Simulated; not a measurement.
# KCr3, from a guessed structure to a relaxed one, part 2 of 2

Starting from a made-up structure for KCr3, the aim is the relaxed cell, its shortest contacts and, where a second run follows, its electronic structure.

DFT, PBE, plane-wave PAW, files of the set soft_1, scalar-relativistic, ferromagnetic start, cell and ions relaxed at zero pressure; PAW set soft_1 (the session's first sound run).

So far, absolute magnetization (μB): step 2 (relaxation of the guess) 14.3. The relaxed cell has a = 4.689, c = 9.325 Å (conventional setting).

In doubt: warnings of the run leave room for a lower electronic state, so energies may not be the lowest and differences between runs may mislead.

### Step 3. Electronic structure of the relaxed cell

With the geometry fixed, one more self-consistent run, with a narrower smearing and the mesh shown in its input, gives the bands, and its pressure, and its forces where symmetry allows any, show how far the geometry depends on these settings.

This step: DFT, PBE, plane-wave PAW, files of the set soft_1, scalar-relativistic, ferromagnetic start, bands and density of states at the relaxed cell; PAW set soft_1.

File input.yaml:

```yaml
crystal:
  lattice:
    - [-2.3443120081, 2.3443120081, 4.6623661441]
    - [2.3443120081, -2.3443120081, 4.6623661441]
    - [2.3443120081, 2.3443120081, -4.6623661441]
  atoms:
    - { symbol: Cr, position: [0.5, 0.5, 0.0], spin: 4.3 }
    - { symbol: Cr, position: [0.25, 0.75, 0.5], spin: 4.3 }
    - { symbol: Cr, position: [0.75, 0.25, 0.5], spin: 4.3 }
    - { symbol: K, position: [0.0, 0.0, 0.0] }
magnetization:
  spin_polarized: true
kpoints:
  mp_grid: { grid: [10, 10, 10] }
  band_path:
    path:
      - [[0.0, 0.0, 0.0], [0.5, -0.5, 0.0], [0.5, -0.5, 0.12641193], [0.31320597, -0.31320597, 0.31320597], [0.0, 0.0, 0.0], [0.5, 0.5, -0.5], [0.68679403, 0.31320597, -0.31320597], [0.5, 0.0, 0.0], [0.75, -0.25, -0.25], [0.87358807, 0.12641193, -0.5], [0.5, 0.5, -0.5]]
      - [[0.5, -0.5, 0.0], [0.75, -0.25, -0.25]]
    npoints: 7
scf:
  occupations: { method: fermi_dirac, width: 0.03 }
  n_extra_bands: 15
hamiltonian:
  xc: pbe
  pseudopotentials: { kind: paw, paw: { folder: soft_1 } }
output:
  forces: true
  stress: true
  write_bands: true
  dos: { projected: true }
  write_density: true
  write_potential: true
  elf: true
  volumetric_format: npy
```

Started as:

```
$ dft run input.yaml --threads 4 --pin off --max-ram 10240MiB --backend cpu --events-out ev --progress --plain --runs-dir out
```

Numbers of over 12 decimals in the logs are rounded to 6 here.

Output:

```text
[...]
Crystal: 4 atoms, lattice volume = 102.494 Å³
Basis set: ecut = 420 eV, 2015 PW (Γ), exchange–correlation on 80×80×80 points (8 copies of the dense FFT grid, shifted against one another)
Bands: 41, of which v1, the nominal top of the filled ones, is band 26 counted from 1 (25 counted from 0)
Symmetry: 16 space group operations
[...]
k-points: 102 of 1000
[...]
Starting moments: Σ|m| = 12.9 μB on 3 of 4 sites
[...]
SCF iter   1: F=—  HF=-11664.433133 eV  |F-HF|=—  |Δ(HF+E_count)|=         —  Δρ=5.87e-2 (↑5.87e-2 ↓2.97e-2)  dr2=9.37e0  dr2_m=2.13e-1  M=12.868 μB ∫|m|=12.868 μB  β_m=0.30  ethr=3.10e-3  ⟨swp⟩=7.3  Hψ=35381  notcnv=0
[...]
SCF iter  13: F=-11664.041580 eV  HF=-11664.041580 eV  |F-HF|=1.25e-8  |Δ(HF+E_count)|=   4.74e-9  Δρ=3.01e-6 (↑3.01e-6 ↓3.72e-7)  dr2=1.36e-8  dr2_m=1.82e-9  M=14.376 μB ∫|m|=14.376 μB  ethr=1.29e-11  ⟨swp⟩=10.3  Hψ=44208  notcnv=0
SCF 1 converged in 13 iterations: F = -11664.041580 eV  dr2 = 1.36e-8
[...]
NSCF: frozen V_eff on 79 k-points
SCF converged after 13 iterations
Magnetization: 14.3765 μB (32.6882 up, 18.3118 down)
Absolute magnetization: 14.3765 μB (∫|ρ↑−ρ↓|, with the PAW one-centre terms)
[...]
Per-site moments (μB) at R_I (Å): [(4.352154, 1.363761), (4.339424, 1.363761), (4.339424, 1.363761), (0.125605, 1.363761)]
Free energy (F): -11664.041580 eV
[...]
Internal energy: -11664.032006 eV  (E = F + TS)
E sigma→0 (E₀):  -11664.036793 eV
Entropy (-TS):   -0.009575 eV (-2.394 meV/atom)
Fermi energy:    7.553209 eV
[...]
--- Stress (GPa, compression-positive) ---
        0.105838       0.000000      -0.000000
        0.000000       0.105838      -0.000000
        0.000000       0.000000       0.065635
  P = ⅓ Tr σ = 0.0924 GPa (0.924 kbar)
--- Band table (eV; the first three rows and the last of 204) ---
  k-point 0 ↑: bands = [... 22 lower, 6.1048, 6.1624, 6.1624, 6.6799, 6.8396, 6.9837, 6.9837, 6.9963, ... 11 higher]
  k-point 1 ↑: bands = [... 22 lower, 6.0595, 6.1568, 6.1671, 6.7026, 6.8219, 6.9026, 6.9409, 6.9945, ... 11 higher]
  k-point 2 ↑: bands = [... 22 lower, 6.1352, 6.1657, 6.3149, 6.7249, 6.7496, 6.7612, 6.8319, 6.9782, ... 11 higher]
  k-point 101 ↓: bands = [... 22 lower, 9.0161, 9.7877, 9.9196, 10.1479, 10.1479, 10.5750, 10.7018, 10.7018, ... 11 higher]
```

It took 16 s on 4 threads of Intel Xeon Platinum 8488C (Sapphire Rapids), shared host; peak memory 0.91 GiB; 60 s of CPU time.

This step gave:

```yaml
free_energy: -11664.0416 eV
energy_at_zero_smearing: -11664.0368 eV
smearing_term_ts: 0.009575 eV
fermi_energy: 7.553 eV
magnetization: 14.38 μB
absolute_magnetization: 14.38 μB
site_moments: 4.352, 4.339, 4.339, 0.1256 μB
pressure: 0.09244 GPa
```

From bands.tsv, the bands that come nearest the Fermi level along the path, at its corners, in eV from the Fermi level:

| point | band_29_up | band_30_up | band_31_up | band_32_up | band_33_up | band_17_dn | band_18_dn | band_19_dn |
| --- | --- | --- | --- | --- | --- | --- | --- | --- |
| Γ | -0.56 | -0.39 | 0.03 | 1.50 | 2.58 | 0.20 | 0.75 | 0.95 |
| X | -0.48 | -0.36 | -0.19 | -0.16 | 0.41 | -0.63 | -0.57 | 0.56 |
| Y | -0.40 | -0.34 | -0.33 | -0.09 | 0.09 | -1.02 | -0.48 | 0.29 |
| S | -0.61 | -0.61 | -0.26 | -0.14 | 0.02 | -1.53 | -0.74 | 0.82 |
| Γ | -0.56 | -0.39 | 0.03 | 1.50 | 2.58 | 0.20 | 0.75 | 0.95 |
| Z | -0.25 | -0.25 | -0.22 | 0.03 | 1.42 | -2.00 | 0.07 | 0.38 |
| S1 | -0.61 | -0.61 | -0.26 | -0.14 | 0.02 | -1.53 | -0.74 | 0.82 |
| N | -0.67 | -0.63 | -0.23 | -0.09 | 0.94 | -1.67 | 0.50 | 0.81 |
| P | -0.59 | -0.59 | -0.33 | -0.30 | 0.59 | -0.59 | -0.59 | 0.21 |
| Y1 | -0.40 | -0.34 | -0.33 | -0.09 | 0.09 | -1.02 | -0.48 | 0.29 |
| Z | -0.25 | -0.25 | -0.22 | 0.03 | 1.42 | -2.00 | 0.07 | 0.38 |
| X | -0.48 | -0.36 | -0.19 | -0.16 | 0.41 | -0.63 | -0.57 | 0.56 |
| P | -0.59 | -0.59 | -0.33 | -0.30 | 0.59 | -0.59 | -0.59 | 0.21 |

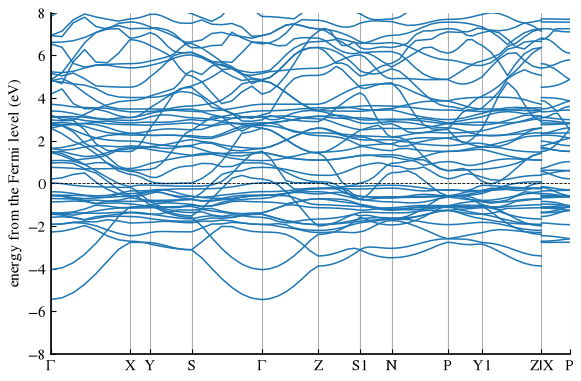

Bands along the path. 32 bands lie wholly below the window drawn.

Site moment by atom:

| atom | site moment (μB) |
| --- | --- |
| Cr1 | 4.35 |
| Cr2 | 4.34 |
| Cr3 | 4.34 |
| K4 | 0.13 |

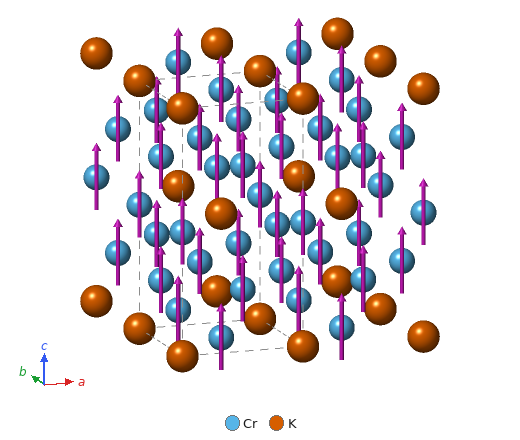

Site moment as arrows, the longest 4.35 μB. Up and down stand for the sign. Arrows give size and sign along the axis of quantisation, drawn up and down the page. 2×2×1 conventional cells are drawn. Some periodic images of atoms are drawn too.

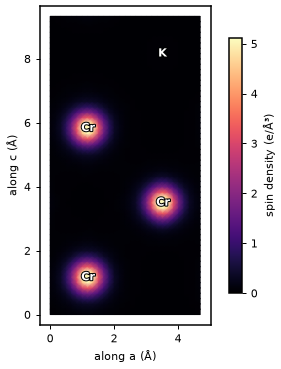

Spin density in the ac plane of the conventional cell at fractional y = 0.000, with atoms of Cr and K within 0.2 Å of it. The map starts off the cell's origin, so that atoms lie inside it.

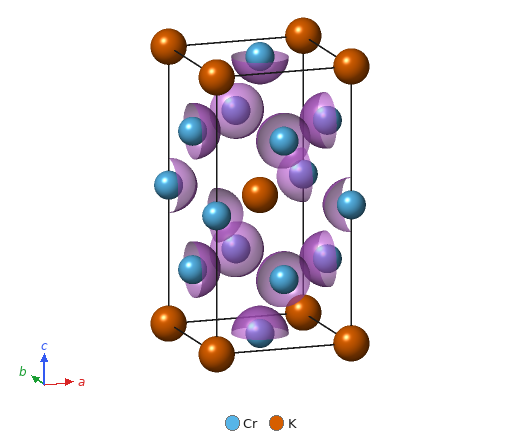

Surface of spin density = 0.25 e/Å³, which holds about 70 % of the integral of its size.

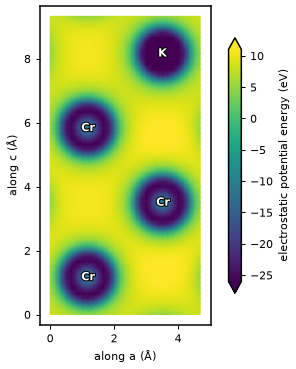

Electrostatic potential energy in the ac plane of the conventional cell at fractional y = 0.000, with atoms of Cr and K within 0.2 Å of it. With pseudopotentials it is smooth inside the atoms' cores, unlike the true potential. The map starts off the cell's origin, so that atoms lie inside it.

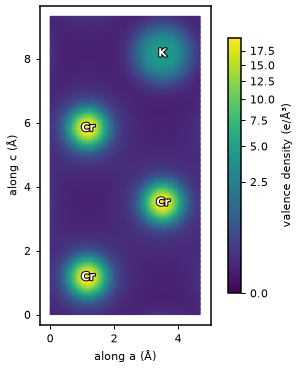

Valence density in the ac plane of the conventional cell at fractional y = 0.000, with atoms of Cr and K within 0.2 Å of it. It is the smooth field of the valence electrons, not physical close to the nuclei. The map starts off the cell's origin, so that atoms lie inside it. The colour scale is stretched toward low values.

### Step 4. Summary of results

```yaml
space_group_relaxed: I4/mmm
conventional_cell: a = 4.689, b = 4.689, c = 9.325 Å; α = 90.0°, β = 90.0°, γ = 90.0°
volume_per_atom: 25.62 Å³ (guess 23.15)
total_moment: 14.33 μB in the cell of 4 atoms
```

**Reading.** KCr3 relaxes to I4/mmm with a = 4.689, b = 4.689 and c = 9.325 Å. The guessed volume was 10 % too small. The space group I4/mmm was held in the relaxation, so the end point is a stationary structure within it and may be a saddle against distortions or other arrangements. The input starts from parallel moments, and no other start was typed. The electronic state may lie above the lowest one. Bands cross the Fermi level, so it is a metal or semimetal at this level. On the 10×10×10 mesh with the narrower smearing (relaxed on 8×8×8) the forces vanish, as symmetry may demand, and the largest stress component is 0.106 GPa, against the relaxation's thresholds of 0.015 eV/Å and 0.05 GPa. The cutoff wasn't tested. No dispersion term is used, so weakly bound directions may come out too long. The program estimates, without running it, that another magnetic order lies lower than the one relaxed here. Nothing here tests whether the compound is stable against decomposition.

[Logs are printed without paths, hosts, clocks, repeated set-up lines and the standing remarks that a program may print on its own settings, such as how far it seeks lower states.]

[Hosts, paths, dates, database ids (printed as entryN), source tags and the programs' standing remarks are cut or masked in the printed files.]
